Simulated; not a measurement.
## C3H8AlN: nudged elastic band (part 2 of 2)

Continued. System: C3H8AlN. Method: RKS B3LYP/def2-SVP. The run did not end well. One setting was made poor on purpose. It belongs to a series of runs on one base structure; here: an input spoilt on purpose.

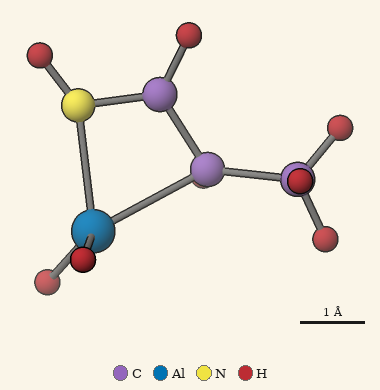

*The starting structure (ball-and-stick view, seen on its broad side). Sticks mark near contacts.*

The last band as extended XYZ, continued
```
13
Properties=species:S:1:pos:R:3:forces:R:3 image=1 energy=-11318.71014
C    -1.7709   -0.1720   -0.7175    0.1732   0.1918   0.0544
C    -0.5256   -0.1597    0.1943    0.1726   0.2695   0.1040
Al    1.2993   -1.1586    0.0734    0.0124   0.1842   0.1399
C     0.3591    1.0468    0.2668    0.3678   0.0395  -0.0308
N     1.5303    0.8341    0.8094    0.4635   0.5549   0.6235
H    -2.5212    0.5820   -0.4034    0.1569   0.0212  -0.0096
H    -1.5594    0.0075   -1.7830    0.1628   0.0326  -0.0012
H    -2.2990   -1.1424   -0.6712    0.2792   0.0254   0.0928
H    -0.8036   -0.4974    1.2080    0.2367   0.1917   0.0385
H     1.7872   -1.3385   -1.4374    0.1058   0.0921   0.1969
H     1.6103   -2.1611    1.2499    0.1352  -0.1755   0.0101
H     0.1066    1.9413   -0.3280   -0.0952   0.4376   0.3330
H     2.8072    2.1831    1.5535   -2.1708  -1.8650  -1.5513
13
Properties=species:S:1:pos:R:3:forces:R:3 image=2 energy=-11316.74713
C    -1.8519   -0.1829   -0.7586    0.1530   0.0304   0.0528
C    -0.6267   -0.3049    0.1423   -0.5657   0.0598  -0.0942
Al    1.2130   -1.1747   -0.0416    0.0234  -0.0717   0.1323
C     0.3199    0.8983    0.2489   -0.1751  -0.3961  -0.9048
N     1.4470    0.7301    0.7705    0.6875   0.3654   0.6305
H    -2.5858    0.5687   -0.4166    0.0423   0.0311   0.0144
H    -1.5912    0.0439   -1.8044    0.0423   0.0447  -0.0010
H    -2.3846   -1.1500   -0.7657    0.0708   0.0232   0.0156
H    -0.9195   -0.6292    1.1529    0.0965   0.0459   0.0948
H     1.7999   -1.3175   -1.5019    0.0936   0.0254   0.0387
H     1.5429   -2.1008    1.2169    0.0048  -0.0527  -0.0726
H     0.1085    1.7611   -0.4340   -0.1928   0.1404   0.3755
H     3.5489    2.8231    2.2060   -0.2806  -0.2457  -0.2822
13
Properties=species:S:1:pos:R:3:forces:R:3 image=3 energy=-11316.46336
C    -1.9264   -0.2163   -0.8023    0.1923  -0.0664   0.0231
C    -0.7061   -0.3633    0.0869   -0.6209   0.2885   0.0007
Al    1.1856   -1.1742   -0.1144    0.2797  -0.3778   0.0052
C     0.2814    0.7997    0.1509   -0.9955  -0.2074  -1.2004
N     1.4431    0.6711    0.5785    1.3297   0.4242   0.8024
H    -2.6552    0.5283   -0.4371    0.0063   0.0365   0.0395
H    -1.6541    0.0499   -1.8363   -0.0069   0.0333   0.0006
H    -2.4629   -1.1795   -0.8410    0.0324   0.0129   0.0009
H    -0.9676   -0.7191    1.0949    0.0656   0.0105   0.0743
H     1.7742   -1.3285   -1.5678    0.0407  -0.0883  -0.0148
H     1.4509   -2.0873    1.1698   -0.0465  -0.0994  -0.0564
H     0.0423    1.6519   -0.5481   -0.2334   0.0707   0.3723
H     4.2149    3.3326    3.0806   -0.0437  -0.0373  -0.0475
13
Properties=species:S:1:pos:R:3:forces:R:3 image=4 energy=-11316.41220
C    -1.9790   -0.2524   -0.8662    0.1983  -0.0636   0.0179
C    -0.7579   -0.4043    0.0196   -0.6462   0.2403  -0.0267
Al    1.1280   -1.2295   -0.2000    0.3118  -0.2747  -0.0277
C     0.2380    0.7492    0.0660   -1.3048  -0.0347  -1.2124
N     1.3990    0.6300    0.4841    1.5937   0.2761   0.7979
H    -2.7014    0.4971   -0.4990   -0.0055   0.0402   0.0414
H    -1.7048    0.0146   -1.8995   -0.0151   0.0307  -0.0015
H    -2.5225   -1.2112   -0.9061    0.0324   0.0034   0.0079
H    -1.0140   -0.7529    1.0310    0.0555  -0.0044   0.0832
H     1.6982   -1.3659   -1.6629    0.0346  -0.1025  -0.0119
H     1.4025   -2.1618    1.0638   -0.0507  -0.0953  -0.0191
H    -0.0222    1.6083   -0.6219   -0.1846   0.0007   0.3695
H     4.8564    3.8440    4.0059   -0.0195  -0.0161  -0.0184
13
Properties=species:S:1:pos:R:3:forces:R:3 image=5 energy=-11316.37650
C    -2.0220   -0.2849   -0.9363    0.1429  -0.0417   0.0170
C    -0.7982   -0.4404   -0.0546   -0.6151   0.0908  -0.0561
Al    1.0567   -1.3053   -0.3019    0.2230   0.1419   0.0598
C     0.1842    0.7195   -0.0165   -1.1626   0.0171  -1.1505
N     1.3311    0.6306    0.4400    1.5280  -0.0908   0.6447
H    -2.7323    0.4764   -0.5702   -0.0152   0.0303   0.0278
H    -1.7483   -0.0258   -1.9719   -0.0173   0.0214  -0.0044
H    -2.5758   -1.2375   -0.9690    0.0276  -0.0054   0.0054
H    -1.0514   -0.7719    0.9633    0.0316  -0.0081   0.0860
H     1.6112   -1.4127   -1.7747    0.0463  -0.0490   0.0113
H     1.3813   -2.2517    0.9324   -0.0325  -0.0615   0.0214
H    -0.0782    1.5694   -0.7171   -0.1431  -0.0342   0.3510
H     5.4621    4.2995    4.9914   -0.0135  -0.0108  -0.0135
13
Properties=species:S:1:pos:R:3:forces:R:3 image=6 energy=-11316.31217
C    -2.0637   -0.3140   -1.0117    0.1105   0.0083   0.0165
C    -0.8365   -0.4706   -0.1330   -0.5272  -0.0852  -0.0542
Al    0.9769   -1.3857   -0.4161    0.1326   0.3814   0.0964
C     0.1345    0.6952   -0.0992   -0.8891   0.0581  -1.0306
N     1.2676    0.6396    0.3950    1.2941  -0.2698   0.5070
H    -2.7649    0.4555   -0.6454   -0.0225   0.0178   0.0150
H    -1.7903   -0.0584   -2.0483   -0.0220   0.0102  -0.0059
H    -2.6239   -1.2623   -1.0414    0.0248  -0.0140   0.0074
H    -1.0856   -0.7874    0.8908   -0.0002   0.0021   0.0824
H     1.5266   -1.4558   -1.8935    0.0500  -0.0142   0.0154
H     1.3672   -2.3267    0.7960   -0.0180  -0.0464   0.0561
H    -0.1227    1.5355   -0.8128   -0.1230  -0.0405   0.3054
H     6.0350    4.7001    6.0344   -0.0100  -0.0078  -0.0109
13
Properties=species:S:1:pos:R:3:forces:R:3 image=7 energy=-11316.22491
C    -2.1036   -0.3383   -1.0885    0.0773   0.0454   0.0118
C    -0.8743   -0.4965   -0.2111   -0.4139  -0.1981  -0.0325
Al    0.8919   -1.4617   -0.5404    0.0563   0.4336   0.1023
C     0.0895    0.6747   -0.1803   -0.6573  -0.0011  -0.9908
N     1.2006    0.6580    0.3628    1.0908  -0.2482   0.4725
H    -2.8011    0.4325   -0.7180   -0.0237   0.0082   0.0057
H    -1.8300   -0.0770   -2.1239   -0.0253  -0.0002  -0.0065
H    -2.6648   -1.2855   -1.1236    0.0215  -0.0159   0.0074
H    -1.1197   -0.8035    0.8167   -0.0260   0.0200   0.0780
H     1.4401   -1.4805   -2.0201    0.0508  -0.0005   0.0113
H     1.3567   -2.3827    0.6538   -0.0067  -0.0496   0.0721
H    -0.1386    1.4819   -0.9391   -0.1363   0.0122   0.2776
H     6.5735    5.0437    7.1265   -0.0077  -0.0058  -0.0090
13
Properties=species:S:1:pos:R:3:forces:R:3 image=8 energy=-11315.94168
C    -2.1182   -0.3405   -1.1898    0.0564   0.1945  -0.0098
C    -0.9128   -0.4862   -0.2673   -0.4842  -0.5658  -0.0376
Al    0.7392   -1.5492   -0.7351    0.3891  -0.0756   0.2332
C     0.0684    0.6212   -0.2496    2.2594   0.7571   1.8933
N     1.0455    0.8158    0.5826   -1.9518  -0.6134  -1.7190
H    -2.8143    0.4428   -0.8417   -0.0184  -0.0270  -0.0092
H    -1.8147   -0.0771   -2.2167    0.0062   0.0120   0.0003
H    -2.6884   -1.2799   -1.2526    0.0372  -0.0242   0.0660
H    -1.1794   -0.8002    0.7568    0.0725   0.0497  -0.0736
H     1.3350   -1.4891   -2.2024   -0.1015   0.0138   0.0306
H     1.3937   -2.3435    0.4655   -0.1029  -0.0428  -0.0495
H     0.0759    1.2690   -1.1471   -0.1554   0.3263  -0.3164
H     6.8904    5.1823    8.3122   -0.0065  -0.0046  -0.0082
```

The run was set up as follows.

Input file
```yaml
crystal:
  periodic: [false, false, false]
  atoms:
    - { symbol: C, position_ang: [-1.703557, -0.099481, -0.706845] }
    - { symbol: C, position_ang: [-0.50708, -0.131388, 0.232074] }
    - { symbol: Al, position_ang: [1.342985, -1.119777, 0.183556] }
    - { symbol: C, position_ang: [0.334324, 1.05742, 0.325263] }
    - { symbol: "N", position_ang: [1.558986, 0.805956, 0.692083] }
    - { symbol: H, position_ang: [-2.443778, 0.677658, -0.437305] }
    - { symbol: H, position_ang: [-1.398967, 0.081692, -1.750539] }
    - { symbol: H, position_ang: [-2.232342, -1.065014, -0.694167] }
    - { symbol: H, position_ang: [-0.78626, -0.435439, 1.258473] }
    - { symbol: H, position_ang: [1.967574, -1.287628, -1.271755] }
    - { symbol: H, position_ang: [1.669438, -2.174595, 1.3312] }
    - { symbol: H, position_ang: [0.01637, 2.074101, 0.019489] }
    - { symbol: H, position_ang: [2.202609, 1.581697, 0.833273] }
basis:
  gaussian: { orbitals: def2-SVP }
hamiltonian:
  xc: b3lyp
neb:
  order_check: false
  images: 7
  f_tol: 0.05
  max_iterations: 3
  initial_path: idpp
  final_atoms:
    - { symbol: C, position_ang: [-1.68068441, -0.0846451, -0.60259065] }
    - { symbol: C, position_ang: [-0.44452443, -0.07815164, 0.29026946] }
    - { symbol: Al, position_ang: [1.22267976, -1.15235588, -0.08962914] }
    - { symbol: C, position_ang: [0.50442644, 1.04581745, 0.130589] }
    - { symbol: "N", position_ang: [1.49991966, 1.37214529, 0.89718384] }
    - { symbol: H, position_ang: [-2.38832152, 0.72015255, -0.33664913] }
    - { symbol: H, position_ang: [-1.41560769, 0.04896109, -1.66467169] }
    - { symbol: H, position_ang: [-2.22519741, -1.03793635, -0.52315033] }
    - { symbol: H, position_ang: [-0.67132231, -0.26134095, 1.35498861] }
    - { symbol: H, position_ang: [1.77242134, -1.27086671, -1.57120387] }
    - { symbol: H, position_ang: [1.9353151, -1.76565308, 1.18187763] }
    - { symbol: H, position_ang: [0.46650286, 1.57008166, -0.84358651] }
    - { symbol: H, position_ang: [7.4446946, 6.85899367, 7.79137278] }
```

Launch command:
```bash
dft run input.yaml --threads 2 --pin off --max-ram 3072MiB --backend cpu --events-out ev --progress --plain --runs-dir out
```

What the run reported

```csv
quantity,value
outcome,not converged
"highest image above the start (band not converged)",7.445 eV
"highest image above the end",0.000 eV
hardware,"2 threads of Intel Xeon (Emerald Rapids), 16 GiB of memory available, shared host"
wall time,85 s (CPU time 2.7 min)
peak memory,0.28 GiB
```

The run did not converge: “NEB band did not converge after 3 iterations: max|band force component| = 1.59e0 eV/Å (threshold 5.0e-2); raise `neb.max_iterations` in a new run, which can start from the last band evaluated (`neb.initial_path`, with `crystal.atoms` and `neb.final_atoms` set to its first and last images), add images, or start from endpoints closer to local minima …” Its last values aren't those of a finished run. A deliberately poor setting: bad input.
